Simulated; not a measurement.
# A vacancy of Ga at several sites of generalised stacking fault on (111) (glide set) of a GaP-AlP solid solution (72 atoms), part 2 of 2

Aim: make a vacancy of Ga at several sites of generalised stacking fault on (111) (glide set) of a GaP-AlP solid solution (72 atoms), relax each, and compare their energies.

Kohn-Sham DFT, PBE, PAW (set soft_1), plane waves.

So far. Step 2 (Single point at the start): The r.m.s. force at the start is 1.8 eV/Å. Step 3 (Relaxation): The relaxation converged after 5 steps, 10.4 eV below its start, with a largest force component of 0.025 eV/Å.

## (5) Vacancy of Ga, site Ga69

The site has 4 bonded neighbours (P4) at 2.37 Å on average, by cutoffs that count no bonds between two metal atoms or like ions. The change is made in the relaxed cell and the atoms are relaxed again.

The input, input.yaml:

```yaml
crystal:
  lattice:
    - [6.68331, 0.0, 0.0]
    - [0.0, 11.57583, 0.0]
    - [2.78473, 0.0, 19.10326]
  atoms:
    [... atom lines 1 to 65 left out ...]
    - { symbol: P, position: [0.02375, 0.66657, 0.80688] }
    - { symbol: Ga, position: [0.34138, 0.66677, 0.84891] }
    - { symbol: P, position: [0.30352, 0.6666, 0.97368] }
    - { symbol: P, position: [0.80328, 0.5, 0.97397] }
    - { symbol: Al, position: [0.84223, 0.83327, 0.849] }
    - { symbol: P, position: [0.80378, 0.83312, 0.97352] }
kpoints:
  mp_grid: { grid: [2, 1, 1] }
hamiltonian:
  xc: pbe
  pseudopotentials: { kind: paw, paw: { folder: soft_1 } }
scf:
  occupations: { method: gaussian, width: 0.05 }
output:
  forces: true
  eigenvalues: true
relax:
  f_tol: 0.05
  max_steps: 90
```

Run with:

```
$ dft run input.yaml --threads 4 --pin off --max-ram 15872MiB --backend cpu --events-out ev --progress --plain --runs-dir out
```

Numbers of over 12 decimals in the logs are rounded to 6 here.

The program printed:

```text
[...]
Crystal: 71 atoms, lattice volume = 1477.921 Å³
Basis set: ecut = 420 eV, 28913 PW (Γ), exchange–correlation on 90×160×270 points (8 copies of the dense FFT grid, shifted against one another)
Bands: 299, of which v1, the nominal top of the filled ones, is band 228 counted from 1 (227 counted from 0)
Symmetry: 1 space group operations
[...]
k-points: 2
[...]
SCF iter   1: F=—  HF=-101229.393765 eV  |F-HF|=—  |Δ(HF+E_count)|=         —  Δρ=4.69e-2  dr2=3.48e1  ethr=3.10e-3  ⟨swp⟩=7.5  Hψ=2612  notcnv=0  defer=123
[...]
SCF iter   8: F=—  HF=-101221.506672 eV  |F-HF|=—  |Δ(HF+E_count)|=   5.42e-4  Δρ=7.13e-5  dr2=1.99e-4  ethr=2.50e-7  ⟨swp⟩=2.0  Hψ=820  notcnv=0  defer=125
SCF iter   9: F=-101221.506736 eV  HF=-101221.506757 eV  |F-HF|=2.13e-5  |Δ(HF+E_count)|=   8.50e-5  Δρ=2.88e-5  dr2=1.72e-5  ethr=1.37e-8  ⟨swp⟩=16.5  Hψ=4259  notcnv=0
SCF 1 converged in 9 iterations: F = -101221.506736 eV  dr2 = 1.72e-5
[...]
relax step   1: F+E_penalty+E_count = -101221.50673617 eV  Δ(F+E_penalty+E_count) = +0.000e0 eV  max|allowed force component| = 4.194e-1 eV/Å  Δτ_max = 0.0000 Å  (9 SCF iters, dr2 threshold 6.25e-5 eV, accepted)
[...]
relax step   2: F+E_penalty+E_count = -101221.71121009 eV  Δ(F+E_penalty+E_count) = -2.045e-1 eV  max|allowed force component| = 1.675e-1 eV/Å  Δτ_max = 0.1478 Å  (9 SCF iters, dr2 threshold 1.10e-5 eV, accepted)
[...]
relax step   3: F+E_penalty+E_count = -101221.74078780 eV  Δ(F+E_penalty+E_count) = -2.958e-2 eV  max|allowed force component| = 5.195e-2 eV/Å  Δτ_max = 0.0731 Å  (12 SCF iters, accepted)
[...]
relax step   4: F+E_penalty+E_count = -101221.74227720 eV  Δ(F+E_penalty+E_count) = -1.489e-3 eV  max|allowed force component| = 1.982e-2 eV/Å  Δτ_max = 0.0073 Å  (10 SCF iters, accepted)
SCF converged after 10 iterations
Free energy (F): -101221.742277 eV
[...]
Internal energy: -101221.717122 eV  (E = F + TS)
E sigma→0 (E₀):  -101221.729700 eV
Entropy (-TS):   -0.025155 eV (-0.354 meV/atom)
Fermi energy:    5.923276 eV
[...]
Σ components = -101221.742277   (vs F -101221.742277, Δ=0.00e0)
--- Forces (eV/Å), atoms counted from 1 ---
  atom   1  Al     0.00045158    -0.00013455     0.00067682
  atom   2  P      0.00013918    -0.00236857     0.00006624
  atom   3  Ga    -0.00179389    -0.00092842     0.00074738
  atom   4  P      0.00067236    -0.00128101     0.00018906
[...]
atom  71  P     -0.00276143     0.00463846    -0.00997897
  max |Σ_I F_I| component: 5.29e-5 eV/Å
--- Band table (eV) ---
[...]
--- Relaxed structure (4 steps of the walk, 4 accepted, 0 SCFs on fresh bases) ---
  F+E_penalty+E_count = -101221.74227720 eV   max|allowed force component| = 1.982e-2 eV/Å
  atoms:
    - { symbol: Al, position: [0.455042, 0.168250, 0.014993] }
    - { symbol: P, position: [0.413357, 0.167302, 0.140072] }
    - { symbol: Ga, position: [0.730014, 0.167670, 0.182460] }
    - { symbol: P, position: [0.690531, 0.166880, 0.307233] }
[...]
- { symbol: P, position: [0.805143, 0.831625, 0.974094] }
```

Run time: 91 s. Hardware: 4 threads of Arm Neoverse V2, shared host; peak memory 4.2 GiB.

The relaxation converged after 4 steps, 0.236 eV below its start, with a largest force component of 0.020 eV/Å.

The surroundings of the place of the removed atom, after relaxation: 10 atoms, nearest first, with positions taken from that point. Atoms keep their numbers of the cell before the removal, where the removed atom was number 69.

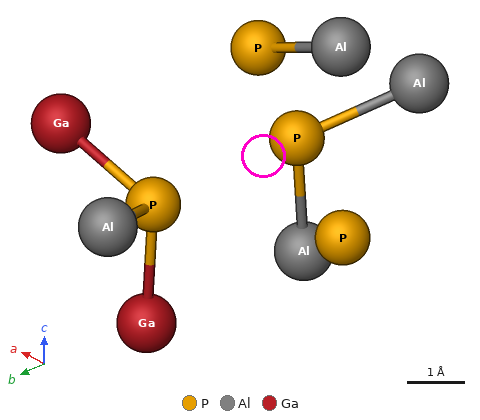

The atoms of the table, within 3.8 Å (arrows a, b, c point along x, y, z); some may hide others. A ring marks the centre wherever it is empty.

```csv
atom,x,y,z,distance (Å),bonds
P66,1.02,1.73,-0.75,2.14,3
P70,0.12,0.01,2.18,2.18,3
P52,1.04,-1.77,-0.77,2.19,3
P48,-2.09,0.00,-0.79,2.23,3
Al11,-2.04,0.00,3.11,3.72,4
Al71,0.00,3.76,0.01,3.76,4
Al55,0.01,-3.78,0.01,3.78,4
Ga65,1.01,1.90,-3.12,3.79,4
Ga67,3.32,1.84,-0.02,3.80,4
Al51,1.01,-1.91,-3.13,3.80,4
```

The column of bonds counts only the pairs P-Al within 2.83 Å, P-Ga within 2.83 Å; other neighbours, such as metal atoms beside each other in a compound, aren't counted, and periodic images can show an atom twice.

The largest move is 0.22 Å, by P66.

## (6) Vacancy of Ga, site Ga65

The site has 4 bonded neighbours (P4) at 2.37 Å on average. 

Input and log are left out; they have the form of those shown for this kind of step.

Run time: 66 s. Hardware: 4 threads of Arm Neoverse V2, shared host; peak memory 4.2 GiB; 4.3 min of CPU time.

The relaxation converged after 3 steps, 0.224 eV below its start, with a largest force component of 0.031 eV/Å.

## (7) Vacancy of Ga, site Ga31

The site has 4 bonded neighbours (P4) at 2.38 Å on average. 

input.yaml, the sections that differ from step 5:

```yaml
crystal:
  lattice:
    - [6.68331, 0.0, 0.0]
    - [0.0, 11.57583, 0.0]
    - [2.78473, 0.0, 19.10326]
  atoms:
    [... atom lines 1 to 27 left out ...]
    - { symbol: P, position: [0.7464, 0.99996, 0.64029] }
    - { symbol: Al, position: [0.06359, 0.99978, 0.68222] }
    - { symbol: P, position: [0.02364, 0.99982, 0.80658] }
    - { symbol: P, position: [0.3038, 0.99974, 0.97359] }
    - { symbol: Ga, position: [0.45368, 0.83314, 0.01629] }
    - { symbol: P, position: [0.41049, 0.83328, 0.14121] }
    - { symbol: Al, position: [0.72867, 0.83339, 0.18253] }
    [... atom lines 35 to 71 left out ...]
# kpoints, hamiltonian, scf, output, relax: as in step 5
```

The program printed:

```text
[...]
Crystal: 71 atoms, lattice volume = 1477.921 Å³
Basis set: ecut = 420 eV, 28913 PW (Γ), exchange–correlation on 90×160×270 points (8 copies of the dense FFT grid, shifted against one another)
Bands: 299, of which v1, the nominal top of the filled ones, is band 228 counted from 1 (227 counted from 0)
Symmetry: 1 space group operations
[...]
k-points: 2
[...]
SCF iter   1: F=—  HF=-101229.452864 eV  |F-HF|=—  |Δ(HF+E_count)|=         —  Δρ=4.69e-2  dr2=3.49e1  ethr=3.10e-3  ⟨swp⟩=7.5  Hψ=2621  notcnv=0  defer=118
[...]
SCF iter   8: F=—  HF=-101221.576051 eV  |F-HF|=—  |Δ(HF+E_count)|=   9.60e-5  Δρ=5.34e-5  dr2=9.37e-5  ethr=9.59e-8  ⟨swp⟩=2.0  Hψ=894  notcnv=0  defer=124
SCF iter   9: F=-101221.576051 eV  HF=-101221.576062 eV  |F-HF|=1.13e-5  |Δ(HF+E_count)|=   1.19e-5  Δρ=2.01e-5  dr2=1.80e-5  ethr=1.37e-8  ⟨swp⟩=18.0  Hψ=4065  notcnv=0
SCF 1 converged in 9 iterations: F = -101221.576051 eV  dr2 = 1.80e-5
[...]
relax step   1: F+E_penalty+E_count = -101221.57605116 eV  Δ(F+E_penalty+E_count) = +0.000e0 eV  max|allowed force component| = 4.213e-1 eV/Å  Δτ_max = 0.0000 Å  (9 SCF iters, dr2 threshold 6.25e-5 eV, accepted)
[...]
relax step   2: F+E_penalty+E_count = -101221.74447809 eV  Δ(F+E_penalty+E_count) = -1.684e-1 eV  max|allowed force component| = 1.621e-1 eV/Å  Δτ_max = 0.1286 Å  (10 SCF iters, dr2 threshold 1.11e-5 eV, accepted)
[...]
relax step   3: F+E_penalty+E_count = -101221.77039312 eV  Δ(F+E_penalty+E_count) = -2.592e-2 eV  max|allowed force component| = 5.146e-2 eV/Å  Δτ_max = 0.0560 Å  (12 SCF iters, accepted)
[...]
relax step   4: F+E_penalty+E_count = -101221.77238041 eV  Δ(F+E_penalty+E_count) = -1.987e-3 eV  max|allowed force component| = 2.385e-2 eV/Å  Δτ_max = 0.0135 Å  (11 SCF iters, accepted)
SCF converged after 11 iterations
Free energy (F): -101221.772380 eV
[...]
Internal energy: -101221.746179 eV  (E = F + TS)
E sigma→0 (E₀):  -101221.759280 eV
Entropy (-TS):   -0.026201 eV (-0.369 meV/atom)
Fermi energy:    5.921044 eV
[...]
Σ components = -101221.772380   (vs F -101221.772380, Δ=0.00e0)
--- Forces (eV/Å), atoms counted from 1 ---
  atom   1  Al     0.00544629     0.00077356     0.01486794
  atom   2  P      0.00024658     0.00255901    -0.01134218
  atom   3  Ga     0.00214587     0.00024573     0.00228798
  atom   4  P     -0.00085699     0.00130427    -0.00119379
[...]
atom  71  P     -0.00068780    -0.00178039    -0.01175194
  max |Σ_I F_I| component: 9.44e-6 eV/Å
--- Band table (eV) ---
[...]
--- Relaxed structure (4 steps of the walk, 4 accepted, 0 SCFs on fresh bases) ---
  F+E_penalty+E_count = -101221.77238041 eV   max|allowed force component| = 2.385e-2 eV/Å
  atoms:
    - { symbol: Al, position: [0.452748, 0.159561, 0.013878] }
    - { symbol: P, position: [0.414001, 0.166235, 0.139769] }
    - { symbol: Ga, position: [0.730419, 0.165640, 0.182013] }
    - { symbol: P, position: [0.690463, 0.166126, 0.306979] }
[...]
- { symbol: P, position: [0.803777, 0.833984, 0.973541] }
```

The job ended after 92 s (4 threads; peak memory 4.2 GiB).

The relaxation converged after 4 steps, 0.196 eV below its start, with a largest force component of 0.024 eV/Å.

The surroundings of the place of the removed atom, after relaxation: 10 atoms, nearest first, with positions taken from that point. Atoms keep their numbers of the cell before the removal, where the removed atom was number 31.

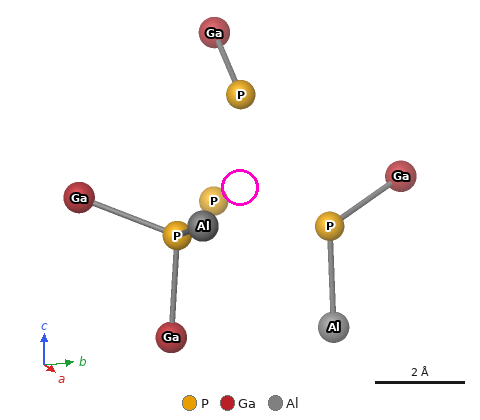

The atoms of the table, within 3.8 Å (arrows a, b, c point along x, y, z); some may hide others. A ring marks the centre wherever it is empty.

```csv
atom,x,y,z,distance (Å),bonds
P62,1.04,-1.77,-0.75,2.19,3
P32,0.12,-0.01,2.19,2.19,3
P26,1.06,1.80,-0.77,2.23,3
P30,-2.10,0.00,-0.79,2.24,3
Ga5,-2.03,0.00,3.13,3.74,4
Ga67,-0.01,-3.77,0.02,3.77,4
Ga61,1.00,-1.90,-3.12,3.79,4
Ga53,0.00,3.79,0.01,3.79,4
Al25,1.00,1.92,-3.14,3.81,4
Al71,3.34,-1.84,-0.01,3.81,4
```

The column of bonds counts only the pairs P-Al within 2.77 Å, P-Ga within 2.83 Å; other neighbours, such as metal atoms beside each other in a compound, aren't counted, and periodic images can show an atom twice.

The largest move is 0.20 Å, by P32.

## (8) Vacancy of Ga, site Ga17

The site has 4 bonded neighbours (P4) at 2.37 Å on average. 

input.yaml, the sections that differ from step 7:

```yaml
crystal:
  lattice:
    - [6.68331, 0.0, 0.0]
    - [0.0, 11.57583, 0.0]
    - [2.78473, 0.0, 19.10326]
  atoms:
    [... atom lines 1 to 13 left out ...]
    - { symbol: P, position: [0.68866, 0.49999, 0.30778] }
    - { symbol: Al, position: [0.95409, 0.33315, 0.01552] }
    - { symbol: P, position: [0.91305, 0.33318, 0.14022] }
    - { symbol: P, position: [0.19089, 0.33323, 0.30746] }
    - { symbol: Al, position: [0.50733, 0.33319, 0.34955] }
    - { symbol: P, position: [0.46893, 0.33316, 0.47374] }
    - { symbol: Ga, position: [0.00699, 0.16637, 0.34944] }
    [... atom lines 21 to 71 left out ...]
# kpoints, hamiltonian, scf, output, relax: as in step 7
```

The program printed:

```text
[...]
Crystal: 71 atoms, lattice volume = 1477.921 Å³
Basis set: ecut = 420 eV, 28913 PW (Γ), exchange–correlation on 90×160×270 points (8 copies of the dense FFT grid, shifted against one another)
Bands: 299, of which v1, the nominal top of the filled ones, is band 228 counted from 1 (227 counted from 0)
Symmetry: 1 space group operations
[...]
k-points: 2
[...]
SCF iter   1: F=—  HF=-101229.246239 eV  |F-HF|=—  |Δ(HF+E_count)|=         —  Δρ=4.69e-2  dr2=3.45e1  ethr=3.10e-3  ⟨swp⟩=7.5  Hψ=2615  notcnv=0  defer=117
[...]
SCF iter   8: F=—  HF=-101221.462240 eV  |F-HF|=—  |Δ(HF+E_count)|=   4.48e-4  Δρ=7.07e-5  dr2=2.01e-4  ethr=7.34e-7  ⟨swp⟩=2.0  Hψ=675  notcnv=0  defer=123
SCF iter   9: F=-101221.462228 eV  HF=-101221.462252 eV  |F-HF|=2.44e-5  |Δ(HF+E_count)|=   1.24e-5  Δρ=3.06e-5  dr2=1.16e-5  ethr=1.37e-8  ⟨swp⟩=16.0  Hψ=4209  notcnv=0
SCF 1 converged in 9 iterations: F = -101221.462228 eV  dr2 = 1.16e-5
[...]
relax step   1: F+E_penalty+E_count = -101221.46222786 eV  Δ(F+E_penalty+E_count) = +0.000e0 eV  max|allowed force component| = 3.705e-1 eV/Å  Δτ_max = 0.0000 Å  (9 SCF iters, dr2 threshold 6.25e-5 eV, accepted)
[...]
relax step   2: F+E_penalty+E_count = -101221.65396362 eV  Δ(F+E_penalty+E_count) = -1.917e-1 eV  max|allowed force component| = 1.587e-1 eV/Å  Δτ_max = 0.1366 Å  (6 SCF iters, dr2 threshold 8.58e-6 eV, accepted)
[...]
relax step   3: F+E_penalty+E_count = -101221.68411081 eV  Δ(F+E_penalty+E_count) = -3.015e-2 eV  max|allowed force component| = 3.563e-2 eV/Å  Δτ_max = 0.0757 Å  (9 SCF iters, accepted)
SCF converged after 9 iterations
Free energy (F): -101221.684111 eV
[...]
Internal energy: -101221.665923 eV  (E = F + TS)
E sigma→0 (E₀):  -101221.675017 eV
Entropy (-TS):   -0.018188 eV (-0.256 meV/atom)
Fermi energy:    5.941443 eV
[...]
Σ components = -101221.684111   (vs F -101221.684111, Δ=0.00e0)
--- Forces (eV/Å), atoms counted from 1 ---
  atom   1  Al     0.00937215    -0.00996979    -0.02899470
  atom   2  P     -0.01736029     0.00861645     0.00287284
  atom   3  Ga     0.01394508    -0.03562445     0.00000595
  atom   4  P     -0.02052589    -0.01192950     0.01596607
[...]
atom  71  P     -0.01154243     0.00091269    -0.01339551
  max |Σ_I F_I| component: 1.92e-5 eV/Å
--- Band table (eV) ---
[...]
--- Relaxed structure (3 steps of the walk, 3 accepted, 0 SCFs on fresh bases) ---
  F+E_penalty+E_count = -101221.68411081 eV   max|allowed force component| = 3.563e-2 eV/Å
  atoms:
    - { symbol: Al, position: [0.451555, 0.168492, 0.019699] }
    - { symbol: P, position: [0.399593, 0.182708, 0.143694] }
    - { symbol: Ga, position: [0.726097, 0.173945, 0.182338] }
    - { symbol: P, position: [0.692288, 0.167761, 0.307018] }
[...]
- { symbol: P, position: [0.803292, 0.833125, 0.973979] }
```

It took 64 s on 4 threads; peak memory 4.2 GiB.

The relaxation converged after 3 steps, 0.222 eV below its start, with a largest force component of 0.036 eV/Å.

The surroundings of the place of the removed atom, after relaxation: 10 atoms, nearest first, with positions taken from that point. Atoms keep their numbers of the cell before the removal, where the removed atom was number 17.

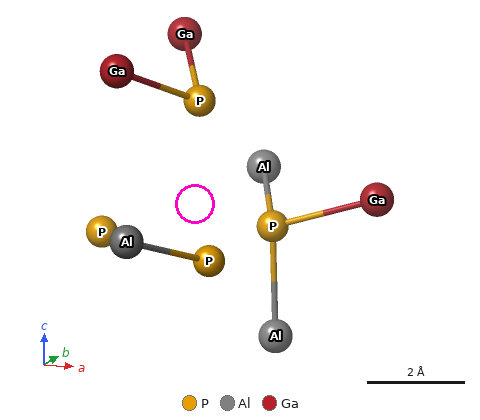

The atoms of the table, within 3.8 Å (arrows a, b, c point along x, y, z); some may hide others. A ring marks the centre wherever it is empty.

```csv
atom,x,y,z,distance (Å),bonds
P2,1.03,-1.74,-0.75,2.16,3
P12,1.03,1.74,-0.75,2.16,3
P18,0.11,0.00,2.20,2.20,3
P16,-2.07,0.00,-0.77,2.21,3
Al7,0.01,-3.76,-0.01,3.76,4
Al39,0.01,3.76,-0.01,3.76,4
Ga21,-0.98,-1.86,3.13,3.77,4
Ga43,-0.98,1.86,3.13,3.77,4
Al11,1.03,1.91,-3.12,3.80,4
Ga13,3.32,1.84,-0.01,3.80,4
```

The column of bonds counts only the pairs P-Al within 2.83 Å, P-Ga within 2.83 Å; other neighbours, such as metal atoms beside each other in a compound, aren't counted, and periodic images can show an atom twice.

The largest move is 0.21 Å, by P2.

## (9) The sites compared

All these cells hold the same atoms, so their energies can be compared with no chemical potential.

```csv
site,neighbours,mean distance (Å),atoms within 6 Å,energy over the best site (eV),before relaxation (eV),gain on relaxing (eV)
Ga31,P4,2.38,43,0.00,0.00,0.20
Ga69,P4,2.37,43,0.03,0.07,0.24
Ga17,P4,2.37,46,0.09,0.11,0.22
Ga65,P4,2.37,44,0.15,0.18,0.22
```

Neighbours are those of the relaxed host within 2.77 Å (P-Ga); other pairs aren't counted.

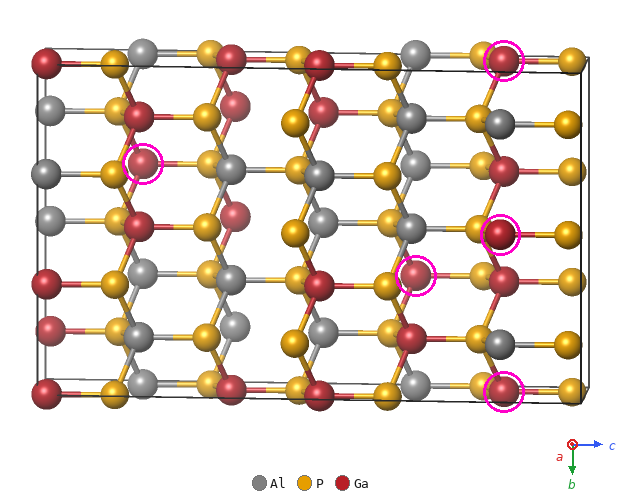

The relaxed cell with the tried sites ringed. Some periodic images of atoms are drawn too.

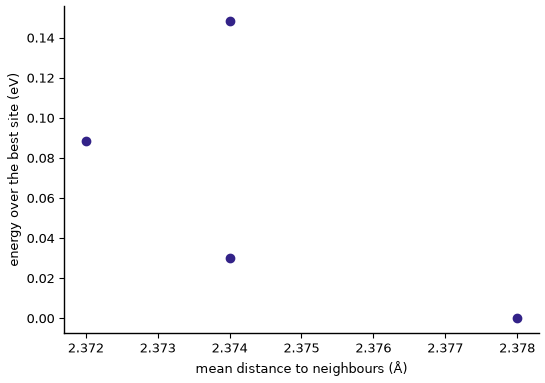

Site energy against the site's surroundings.

## (10) Outcome

The cheapest site is Ga31 (4 neighbours, P4); the dearest, Ga65 (4 neighbours, P4), costs 0.15 eV more. Over 4 sites the energy shows no clear trend with the mean distance to neighbours. Sites with the same first shell differ by up to 0.15 eV, from their geometry, farther neighbours or both. Relaxation gains 0.20 to 0.24 eV and leaves the best site the same.

**Limits.** Defects are neutral and interact with their images. Only 4 of the 18 Ga sites were tried; unless symmetry makes the others alike to these, a cheaper one may exist. The change leaves an odd electron count, and these runs have no spin polarisation. The stress is far from hydrostatic: its diagonal is 0.9, 3.4, 0.4 GPa, compression counted positive. Atoms were free to move along the slip, so the relaxation can undo part or all of it. The host structure and its lattice constant were typed by rule, without a check against the phase diagram. The pressure of 1.6 GPa shows the cell to be compressed for this functional.

The DFT runs together took 7.3 min of wall time.

[Logs are printed without paths, hosts, clocks, repeated set-up lines and the standing remarks that a program may print on its own settings, such as how far it seeks lower states.]

[Hosts, paths, dates, database ids (printed as entryN), source tags and the programs' standing remarks are cut or masked in the printed files.]
